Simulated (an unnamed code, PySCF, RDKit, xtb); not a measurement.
# Solving CH3ClFGa, step by step, part 2 of 2

Only the formula CH3ClFGa is given. Aim: find the structure of lowest free energy at 200 K, then its properties.

xtb, the unnamed code and PySCF; isolated molecules.

**11. c277ar at CCSD(T)/def2-TZVP**

The input, input.yaml:

```yaml
crystal:
  periodic: [false, false, false]
  atoms:
    - symbol: C
      position_ang: [1.016697, 0.807557, -1.140903]
    - symbol: Cl
      position_ang: [-0.672894, 0.232786, -0.770450]
    - symbol: F
      position_ang: [-0.363405, 2.467036, 0.897146]
    - symbol: Ga
      position_ang: [1.714912, 2.523107, -0.058761]
    - symbol: H
      position_ang: [-0.749217, 1.700290, 0.460146]
    - symbol: H
      position_ang: [1.028042, 0.998772, -2.226765]
    - symbol: H
      position_ang: [1.667704, -0.063042, -0.956448]
basis:
  gaussian: {orbitals: def2-TZVP}
correlation: {method: ccsd_t, frozen_orbitals: {Cl: 5, Ga: 9, F: 1, C: 1, H: 0}}
```

The run is started by

```console
$ dft run input.yaml --threads 2 --pin off --max-ram 4350MiB --events-out events.jsonl --progress --plain --runs-dir runs
```

The log of the run (excerpt; [...] marks lines left out):

```text
Warning: RAYON_NUM_THREADS=2 ignored (pool sized by the plan → 2); use --threads N
Functional definition: HF
  name "HF"
[...]
1091 factors; integrals over basis functions are off by at most 1.4e-3 eV
[...]
mean field -68623.12301316 eV, -2521.8532563103 hartree, gradient 2.5e-6 eV, S^2 0.000000; 0 other end points of the search recorded, 0 dependent functions left out
16 core orbitals not correlated: weight in the atoms' cores, before any rotation towards them, 1.000 or more for the frozen orbitals, at most 0.000 for the correlated occupied ones
reference -68623.12301316 eV, -2521.8532563103 hartree; 17, 17 occupied and 132, 132 virtual orbitals, 1091 factors
second order -22.60949235 eV of doubles, -0.00000000 eV of singles
cycle   1  -22.64219620 eV  change   -3.3e-2 eV  update   1.1e-1
[...]
cycle  10  -23.37247558 eV  change    1.4e-5 eV  update   1.9e-5
perturbative correction -0.91177890 eV, -0.0335072567 hartree
Total energy: -68647.40726765 eV, -2522.7456862021 hartree
```

Run time: 56 s. Hardware: 2 threads of Arm Neoverse V1, shared host; peak memory 1.4 GiB.

For c270 the log finds that unrestricted Hartree-Fock orbitals lie lower, a sign to watch the closed-shell reference there.

**12. Putting it together**

Energies in kcal/mol from c560; G adds the thermal terms to the CCSD(T)/def2-TZVP energy.

```csv
label,SMILES,spin,PBE0-D3(BJ)/def2-SVP,HF/def2-TZVP,MP2/def2-TZVP,CCSD(T)/def2-TZVP,G,share at equilibrium,T1
c560,[CH3][Ga]([F])[Cl],singlet,0.0,0.0,0.0,0.0,0.0,100.0 %,0.012
c277ar,[Cl][CH2][Ga].[FH] ‡,singlet,75.1,86.7,84.2,80.7,80.6,< 0.1 %,0.012
c270,[CH2][Ga][F].[ClH] ‡,singlet,90.7,103.7,91.5,89.7,86.5,< 0.1 %,0.015
```

‡ marks the bonded skeleton alone, with all bonds drawn single: no Lewis structure was assigned that passes a check against the bond lengths.

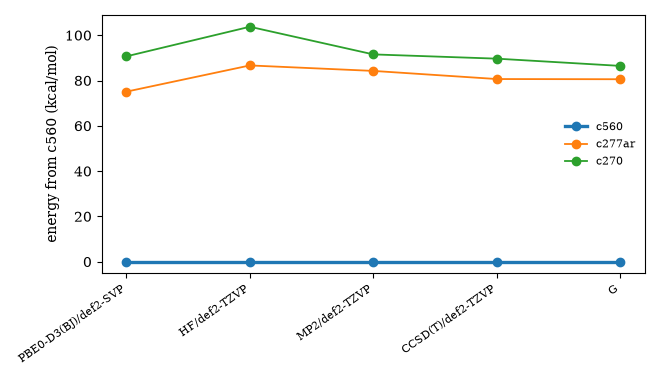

The finalists at each level, measured from c560.

Lowest found: c560, `[CH3][Ga]([F])[Cl]`, a singlet of point group C1. Bond lengths: C1–Ga4 1.938 Å, Cl2–Ga4 2.140 Å, F3–Ga4 1.751 Å, C1–H5 1.099 Å, C1–H6 1.100 Å, C1–H7 1.098 Å. Angles: C1–Ga4–Cl2 126.3°, C1–Ga4–F3 121.4°, Cl2–Ga4–F3 112.2°, Ga4–C1–H5 109.6°, Ga4–C1–H6 109.0°, Ga4–C1–H7 110.8°, H5–C1–H6 108.3°, H5–C1–H7 109.9°, H6–C1–H7 109.2°.

```xyz
7

C     0.7060   -1.0503    0.4299
Cl    0.6306    2.5838    0.6327
F    -1.1519    0.8215   -1.4161
Ga    0.0466    0.6783   -0.1476
H     0.9730   -1.6556   -0.4481
H    -0.0918   -1.5717    0.9797
H     1.5798   -0.9346    1.0842
```

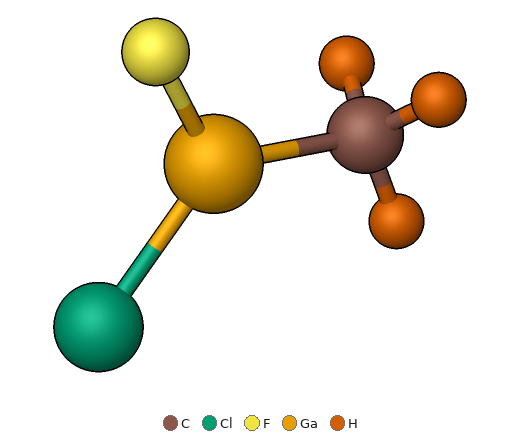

The lowest structure found, seen from a chosen angle (carbon brown, chlorine teal, fluorine yellow, gallium amber, hydrogen orange).

**13. Density, orbitals and dipole (PBE0/def2-TZVPD)**

The input, input.yaml:

```yaml
crystal:
  periodic: [false, false, false]
  atoms:
    - {symbol: C, position_ang: [0.706007, -1.050260, 0.429852]}
    - {symbol: Cl, position_ang: [0.630588, 2.583811, 0.632664]}
    - {symbol: F, position_ang: [-1.151904, 0.821463, -1.416087]}
    - {symbol: Ga, position_ang: [0.046613, 0.678295, -0.147577]}
    - {symbol: H, position_ang: [0.973022, -1.655645, -0.448119]}
    - {symbol: H, position_ang: [-0.091823, -1.571685, 0.979682]}
    - {symbol: H, position_ang: [1.579837, -0.934569, 1.084205]}
basis:
  gaussian: {orbitals: def2-TZVPD}
hamiltonian: {xc: {name: PBE0}}
output: {forces: true, orbitals: {seedname: orbitals}}
```

The run is started by

```console
$ dft run input.yaml --threads 2 --pin off --max-ram 4350MiB --events-out events.jsonl --progress --plain --runs-dir runs
```

The log of the run (excerpt; [...] marks lines left out):

```text
Warning: RAYON_NUM_THREADS=2 ignored (pool sized by the plan → 2); use --threads N
[... 2 set-up lines as earlier in the session ...]
[...]
1256 factors; their error is unknown
[...]
mean field -68693.69771568 eV, -2524.4468287906 hartree, gradient 7.3e-5 eV, S^2 0.000000; 0 other end points of the search recorded, 0 dependent functions left out
[...]
reference -68693.69776275 eV, -2524.4468305205 hartree; 33, 33 occupied and 171, 171 virtual orbitals, 1256 factors
Total energy: -68693.69776275 eV, -2524.4468305205 hartree
Atom 0 at     0.706007    -1.050260     0.429852 Å, force     0.094307    -0.275076     0.089106 eV/Å
Atom 1 at     0.630588     2.583811     0.632664 Å, force    -0.038815    -0.088865    -0.048430 eV/Å
Atom 2 at    -1.151904     0.821463    -1.416087 Å, force    -0.001194     0.008045    -0.000925 eV/Å
Atom 3 at     0.046613     0.678295    -0.147577 Å, force     0.043580     0.110797     0.047889 eV/Å
Atom 4 at     0.973022    -1.655645    -0.448119 Å, force    -0.072976     0.152578     0.234782 eV/Å
Atom 5 at    -0.091823    -1.571685     0.979682 Å, force     0.212664     0.121102    -0.143553 eV/Å
Atom 6 at     1.579837    -0.934569     1.084205 Å, force    -0.237566    -0.028580    -0.178868 eV/Å
Dipole moment:     0.273528    -0.553814     0.249894 e Å
```

Run time: 6.9 s. Hardware: 2 threads of Arm Neoverse V1, shared host; peak memory 0.57 GiB.

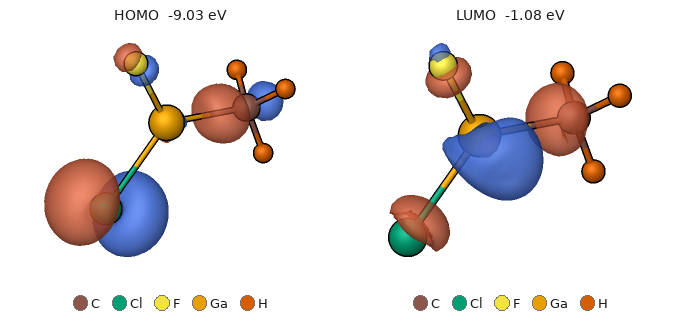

Frontier orbitals of this run, surfaces at ±0.2 Å^-3/2.

**14. Frequencies after a tight-binding relaxation (GFN2-xTB)**

The input, start.xyz:

```xyz
7
c560
C      0.706007    -1.050260     0.429852
Cl     0.630588     2.583811     0.632664
F     -1.151904     0.821463    -1.416087
Ga     0.046613     0.678295    -0.147577
H      0.973022    -1.655645    -0.448119
H     -0.091823    -1.571685     0.979682
H      1.579837    -0.934569     1.084205
```

The run is started by

```console
$ xtb start.xyz --gfn 2 --ohess tight
```

The log of the run (excerpt; [...] marks lines left out):

```text
* xtb version 6.7.1
[...]
          :  # basis functions                  31          :
[...]
          :  # electrons                        24          :
[...]
          :  Hamiltonian                  GFN2-xTB          :
[...]
          :  net charge                          0          :
          :  unpaired electrons                  0          :
[...]
   *** convergence criteria satisfied after 14 iterations ***
[...]
   *** GEOMETRY OPTIMIZATION CONVERGED AFTER 9 ITERATIONS ***
[...]
   *** convergence criteria satisfied after 3 iterations ***
[...]
         ::                     SUMMARY                     ::
         :::::::::::::::::::::::::::::::::::::::::::::::::::::
         :: total energy             -14.271835038179 Eh    ::
         :: gradient norm              0.000267392754 Eh/a0 ::
         :: HOMO-LUMO gap              4.315561929125 eV    ::
         ::.................................................::
         :: SCC energy               -14.334026105267 Eh    ::
         :: -> isotropic ES            0.035119120572 Eh    ::
         :: -> anisotropic ES         -0.001417603700 Eh    ::
         :: -> anisotropic XC          0.001545532145 Eh    ::
         :: -> dispersion             -0.003236713736 Eh    ::
         :: repulsion energy           0.062191067088 Eh    ::
         :: add. restraining           0.000000000000 Eh    ::
         :: total charge              -0.000000000000 e     ::
         :::::::::::::::::::::::::::::::::::::::::::::::::::::
[...]
        12        2.0000           -0.4433011             -12.0628 (HOMO)
        13                         -0.2847070              -7.7473 (LUMO)
[...]
     #   Z          covCN         q      C6AA      α(0)
     1   6          3.628    -0.125    23.373     6.964
     2  17          0.793    -0.046   100.478    15.334
     3   9          0.692    -0.270    11.993     4.089
     4  31          2.339     0.136   215.275    32.904
     5   1          0.925     0.108     1.712     2.046
     6   1          0.925     0.103     1.760     2.075
     7   1          0.925     0.094     1.842     2.123
[...]
          | TOTAL ENERGY              -14.271835038195 Eh   |
          | TOTAL ENTHALPY            -14.227437062205 Eh   |
          | TOTAL FREE ENERGY         -14.267823183361 Eh   |
          | GRADIENT NORM               0.000267512451 Eh/α |
[...]
```

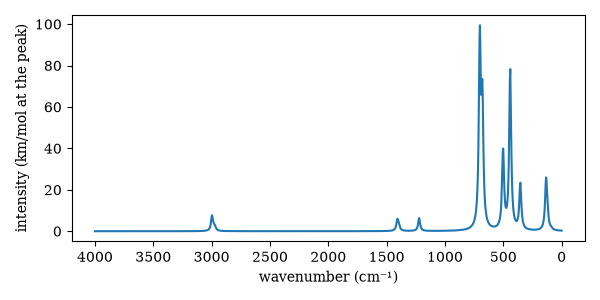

Harmonic infrared spectrum, unscaled, lines broadened by 10 cm⁻¹.

**15. Electronic excitations (TD-B3LYP/def2-SVPD)**

An in-house driver calls PySCF's response routines at TD-B3LYP/def2-SVPD; it has no typed input.

The log of the run:

```text
coarse grid: 31632 points
cycle   1  E = -2524.3704779231  dE = -3.634e-01  |g| = 8.734e-01  |ddm| = 3.183e+00
cycle   2  E = -2524.0426153957  dE =  3.279e-01  |g| = 1.676e+00  |ddm| = 2.250e+00
cycle   3  E = -2524.4907832491  dE = -4.482e-01  |g| = 2.404e-01  |ddm| = 1.442e+00
cycle   4  E = -2524.5016349004  dE = -1.085e-02  |g| = 4.401e-02  |ddm| = 2.477e-01
cycle   5  E = -2524.5019305042  dE = -2.956e-04  |g| = 8.921e-03  |ddm| = 3.409e-02
cycle   6  E = -2524.5019496260  dE = -1.912e-05  |g| = 2.168e-03  |ddm| = 1.385e-02
cycle   7  E = -2524.5019504365  dE = -8.105e-07  |g| = 5.384e-04  |ddm| = 2.311e-03
final grid: 63968 points
cycle   8  E = -2524.5019536725  dE = -2.163e-08  |g| = 6.812e-04  |ddm| = 2.270e-03
cycle   9  E = -2524.5019535689  dE =  1.035e-07  |g| = 9.322e-04  |ddm| = 2.020e-03
cycle  10  E = -2524.5019538111  dE = -2.422e-07  |g| = 1.017e-04  |ddm| = 1.157e-03
cycle  11  E = -2524.5019538127  dE = -1.644e-09  |g| = 2.406e-05  |ddm| = 8.285e-05
cycle  12  E = -2524.5019538128  dE = -9.641e-11  |g| = 6.783e-06  |ddm| = 2.116e-05
converged SCF energy = -2524.5019538128

Static polarisability (au): isotropic 53.599, principal 42.350 51.285 67.163

Singlet excitations
state   eV       nm        f      main configurations
  1   6.3273    196.0   0.00231   H->L+1 0.84, H->L 0.15
  2   6.4951    190.9   0.06144   H->L 0.78, H->L+1 0.14
  3   6.7209    184.5   0.02139   H-1->L 0.88
  4   6.8675    180.5   0.00931   H-2->L+1 0.72, H-2->L 0.18
  5   6.9033    179.6   0.00914   H-1->L+1 0.67, H-2->L+1 0.14, H-2->L 0.12
  6   7.3634    168.4   0.30607   H-2->L 0.59, H-1->L+1 0.18
  7   8.2621    150.1   0.00033   H-3->L+1 0.44, H-4->L 0.37, H-3->L 0.08
  8   8.3296    148.8   0.02169   H-4->L 0.39, H-3->L 0.30, H-5->L 0.15

Triplet excitations (Tamm-Dancoff, eV): 5.9691 6.1156 6.3629
```

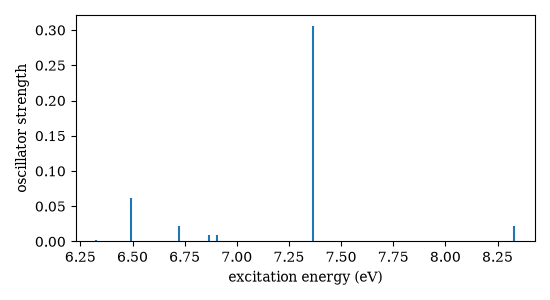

Vertical excitations as sticks.

The roots found:

```csv
excited state,energy (eV),strength
1,6.327,0.0023
2,6.495,0.0614
3,6.721,0.0214
4,6.867,0.0093
5,6.903,0.0091
6,7.363,0.3061
7,8.262,0.0003
8,8.330,0.0217
```

**16. NMR shieldings (GIAO PBE0/pcSseg-1)**

An in-house driver calls PySCF's response routines at GIAO PBE0/pcSseg-1; it has no typed input.

The log of the run:

```text
coarse grid: 31632 points
cycle   1  E = -2523.9750321387  dE = -3.998e-01  |g| = 1.197e+00  |ddm| = 2.554e+00
cycle   2  E = -2523.6858819274  dE =  2.892e-01  |g| = 1.843e+00  |ddm| = 1.673e+00
cycle   3  E = -2524.1254350439  dE = -4.396e-01  |g| = 2.750e-01  |ddm| = 1.144e+00
cycle   4  E = -2524.1367174764  dE = -1.128e-02  |g| = 7.649e-02  |ddm| = 1.869e-01
cycle   5  E = -2524.1374704937  dE = -7.530e-04  |g| = 7.218e-03  |ddm| = 4.543e-02
cycle   6  E = -2524.1374814447  dE = -1.095e-05  |g| = 2.506e-03  |ddm| = 9.773e-03
cycle   7  E = -2524.1374826082  dE = -1.163e-06  |g| = 4.204e-04  |ddm| = 2.341e-03
final grid: 63968 points
cycle   8  E = -2524.1374912373  dE = -3.532e-08  |g| = 5.846e-04  |ddm| = 9.672e-04
cycle   9  E = -2524.1374911743  dE =  6.298e-08  |g| = 8.610e-04  |ddm| = 1.046e-03
cycle  10  E = -2524.1374913024  dE = -1.281e-07  |g| = 7.468e-05  |ddm| = 5.712e-04
cycle  11  E = -2524.1374913035  dE = -1.113e-09  |g| = 1.720e-05  |ddm| = 6.513e-05
cycle  12  E = -2524.1374913035  dE = -3.365e-11  |g| = 4.035e-06  |ddm| = 9.856e-06
converged SCF energy = -2524.1374913035

GIAO shielding tensors (ppm)
atom      isotropic    diamagn.    paramagn.     s11        s22        s33       span
  0 C      189.086     255.019     -65.933    182.726    185.244    199.289     16.563
  1 Cl     880.807    1148.700    -267.893    685.597    896.273   1060.551    374.954
  2 F      285.771     476.689    -190.918    143.733    348.633    364.949    221.216
  3 Ga    1382.259    2639.534   -1257.274   1159.097   1273.469   1714.212    555.115
  4 H       30.707      29.492       1.215     25.360     27.525     39.236     13.876
  5 H       30.681      29.739       0.942     25.564     27.513     38.967     13.403
  6 H       30.783      29.099       1.684     25.122     28.554     38.673     13.551
```

Isotropic shieldings, averaged over atoms that the bond graph makes equivalent (absolute, not shifts):

| atoms | shielding (ppm) |
| --- | --- |
| C1 | 189.1 |
| Cl2 | 880.8 |
| F3 | 285.8 |
| Ga4 | 1382.3 |
| H5, H6, H7 | 30.72 |

**17. The cation at the same geometry (PBE0/def2-TZVPD)**

input.yaml: that of step 13 with these lines changed.

```diff
@@ -11,4 +11,9 @@
 basis:
-  gaussian: {orbitals: def2-TZVPD}
-hamiltonian: {xc: {name: PBE0}}
-output: {forces: true, orbitals: {seedname: orbitals}}
+  gaussian:
+    orbitals: def2-TZVPD
+magnetization:
+  spin_polarized: true
+  initial_magnetization: 1
+total_charge: 1
+hamiltonian:
+  xc: pbe0
```

The run is started by

```console
$ dft run input.yaml --threads 2 --pin off --max-ram 4350MiB --events-out events.jsonl --progress --plain --runs-dir runs
```

The log of the run:

```text
Warning: RAYON_NUM_THREADS=2 ignored (pool sized by the plan → 2); use --threads N
[... 2 set-up lines as earlier in the session ...]
  parameter a = 0.25
  parameter kappa = 0.804
  parameter beta = 0.06672455060314922
  exchange = (1 - a)*pbe_x(kappa = kappa, mu = beta*pi^2/3) + a*exact_x
  correlation = pbe_c(beta = beta)
1256 factors; their error is unknown
mean field evaluation 1: about -68666.1286 eV, gradient 6.6e1 eV
mean field evaluation 2: about -68565.1084 eV, gradient 1.7e2 eV
mean field evaluation 4: about -68679.6311 eV, gradient 2.1e1 eV
mean field evaluation 8: about -68682.2939 eV, gradient 8.2e-1 eV
mean field evaluation 16: about -68682.4980 eV, gradient 6.0e-3 eV
mean field evaluation 32: about -68682.4980 eV, gradient 1.2e-5 eV
mean field -68682.49798755 eV, -2524.0352463733 hartree, gradient 1.2e-5 eV, S^2 0.760894; 4 other end points of the search recorded, 0 dependent functions left out
reference -68682.49802705 eV, -2524.0352478248 hartree; 33, 32 occupied and 171, 172 virtual orbitals, 1256 factors
Total energy: -68682.49802705 eV, -2524.0352478248 hartree
```

Wall time 21 s (2 threads of Arm Neoverse V1, shared host); peak memory 0.77 GiB.

Difference from the parent: 11.20 eV.

**18. The anion at the same geometry (PBE0/def2-TZVPD)**

The input, input.yaml:

```yaml
basis:
  gaussian:
    orbitals: def2-TZVPD
crystal:
  periodic: [false, false, false]
  atoms:
    - symbol: C
      position_ang: [0.706007, -1.050260, 0.429852]
    - symbol: Cl
      position_ang: [0.630588, 2.583811, 0.632664]
    - symbol: F
      position_ang: [-1.151904, 0.821463, -1.416087]
    - symbol: Ga
      position_ang: [0.046613, 0.678295, -0.147577]
    - symbol: H
      position_ang: [0.973022, -1.655645, -0.448119]
    - symbol: H
      position_ang: [-0.091823, -1.571685, 0.979682]
    - symbol: H
      position_ang: [1.579837, -0.934569, 1.084205]
total_charge: -1
magnetization:
  spin_polarized: true
  initial_magnetization: 1
hamiltonian:
  xc: pbe0
scf:
  lower_state_search: off
```

The run is started by

```console
$ dft run input.yaml --threads 2 --pin off --max-ram 4350MiB --events-out events.jsonl --progress --plain --runs-dir runs
```

The log of the run (excerpt; [...] marks lines left out):

```text
Warning: RAYON_NUM_THREADS=2 ignored (pool sized by the plan → 2); use --threads N
[... 2 set-up lines as earlier in the session ...]
[...]
1256 factors; their error is unknown
[...]
mean field -68693.46607059 eV, -2524.4383159905 hartree, gradient 8.0e-6 eV, S^2 0.751060; 0 other end points of the search recorded, 0 dependent functions left out
reference -68693.46610744 eV, -2524.4383173447 hartree; 34, 33 occupied and 170, 171 virtual orbitals, 1256 factors
Total energy: -68693.46610744 eV, -2524.4383173447 hartree
Checks for a lower state left out: stability, starts, cluster_reference, orbital_swaps, neighbouring_geometries, increment
```

It took 8.7 s on 2 threads of Arm Neoverse V1, shared host; peak memory 0.67 GiB.

Parent less the species with the added electron: -0.23 eV. The extra electron isn't bound at this geometry, so the number measures the basis, not the molecule.

**19. The triplet at the same geometry (PBE0/def2-TZVPD)**

The input, input.yaml:

```yaml
crystal:
  periodic: [false, false, false]
  atoms:
    - {symbol: C, position_ang: [0.706007, -1.050260, 0.429852]}
    - {symbol: Cl, position_ang: [0.630588, 2.583811, 0.632664]}
    - {symbol: F, position_ang: [-1.151904, 0.821463, -1.416087]}
    - {symbol: Ga, position_ang: [0.046613, 0.678295, -0.147577]}
    - {symbol: H, position_ang: [0.973022, -1.655645, -0.448119]}
    - {symbol: H, position_ang: [-0.091823, -1.571685, 0.979682]}
    - {symbol: H, position_ang: [1.579837, -0.934569, 1.084205]}
basis:
  gaussian:
    orbitals: def2-TZVPD
magnetization:
  spin_polarized: true
  initial_magnetization: 2
hamiltonian:
  xc: pbe0
```

The run is started by

```console
$ dft run input.yaml --threads 2 --pin off --max-ram 4350MiB --events-out events.jsonl --progress --plain --runs-dir runs
```

The log of the run (excerpt; [...] marks lines left out):

```text
Warning: RAYON_NUM_THREADS=2 ignored (pool sized by the plan → 2); use --threads N
[... 7 set-up lines as earlier in the session ...]
1256 factors; their error is unknown
mean field evaluation 1: about -68676.2779 eV, gradient 5.0e1 eV
mean field evaluation 2: about -68638.2966 eV, gradient 1.0e2 eV
mean field evaluation 4: about -68686.8433 eV, gradient 9.6e0 eV
mean field evaluation 8: about -68687.3161 eV, gradient 9.6e-1 eV
mean field evaluation 16: about -68687.5333 eV, gradient 2.3e-2 eV
mean field evaluation 32: about -68687.5335 eV, gradient 6.1e-5 eV
mean field evaluation 64: about -68687.4298 eV, gradient 5.1e-2 eV
mean field -68687.53345589 eV, -2524.2202964215 hartree, gradient 9.5e-6 eV, S^2 2.007844; 7 other end points of the search recorded, 0 dependent functions left out
reference -68687.53350719 eV, -2524.2202983067 hartree; 34, 32 occupied and 170, 172 virtual orbitals, 1256 factors
Total energy: -68687.53350719 eV, -2524.2202983067 hartree
```

Run time: 49 s. Hardware: 2 threads of Arm Neoverse V1, shared host; peak memory 1.1 GiB.

It lies 6.16 eV above the singlet.

**20. Summary of results**

What follows sums up all 2 parts.

| quantity | value |
| --- | --- |
| lowest structure found | [CH3][Ga]([F])[Cl], singlet, C1 |
| next finalist | [Cl][CH2][Ga].[FH] ‡, singlet, 80.6 kcal/mol higher in G |
| share at equilibrium, among the finalists | 100.0 % |
| funnel | 19 starts, 12 minima at GFN2-xTB, 8 screening runs, 1 rescued, 3 relaxed, 3 ranked |
| harmonic wavenumbers, lowest and highest (PBE0-D3(BJ)/def2-SVP) | 20 and 3205 cm⁻¹ |
| rotational constants, same geometry | 0.1851, 0.09335, 0.06279 cm⁻¹ |
| dipole moment (PBE0/def2-TZVPD) | 3.20 D |
| HOMO energy (PBE0/def2-TZVPD) | -9.03 eV |
| LUMO energy (PBE0/def2-TZVPD) | -1.08 eV |
| HOMO–LUMO gap (PBE0/def2-TZVPD) | 7.95 eV |
| lowest excitation (TD-B3LYP/def2-SVPD) | 6.33 eV (f = 0.002) |
| strongest of the states computed, same level | 7.36 eV (f = 0.306) |
| lowest triplet excitation, same level, Tamm-Dancoff | 5.97 eV |
| vertical ionisation energy | 11.20 eV |
| vertical electron affinity | -0.23 eV (unbound: the value depends on the basis) |
| vertical triplet less singlet | +6.16 eV |

`[CH3][Ga]([F])[Cl]` comes out lowest. Among the finalists first place is clear (80.6 kcal/mol); structures outside the list aren't covered. PBE0-D3(BJ)/def2-SVP, HF/def2-TZVP and MP2/def2-TZVP already put its bonding pattern lowest among the structures in one piece. Lowest found is not proven lowest: the search is finite, and each finalist counts with one conformer. Patterns outside the rules of the enumeration were met only by chance.

‡ marks the bonded skeleton alone, with all bonds drawn single: no Lewis structure was assigned that passes a check against the bond lengths.
